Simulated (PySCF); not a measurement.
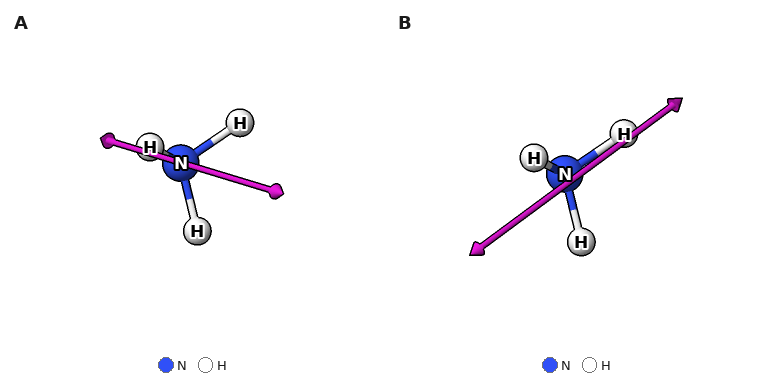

The double arrows show the directions of two transition dipoles from the ground state (lengths mean nothing). Geometry: a frame of a GFN2-xTB molecular-dynamics simulation, not a minimum. Properties computed with TDDFT PBE0/def2-SVPD, vertical, gas phase, core orbitals frozen in the response (PySCF 2.14.0).

### One belongs to singlet state 1 and one to singlet state 2. Which is which?

A: state 1, 6.96 eV (178 nm), oscillator strength 0.080, mainly HOMO → LUMO (weight 1.00).
B: state 2, 9.05 eV (137 nm), oscillator strength 0.021, mainly HOMO → LUMO+1 (weight 0.95).

The TDDFT PBE0/def2-SVPD run behind this (4 atoms in its input) took 0.89 s of wall time on one thread of Arm Neoverse N1, with a peak memory of 0.25 GiB. The host was shared with other jobs, which can slow a run.
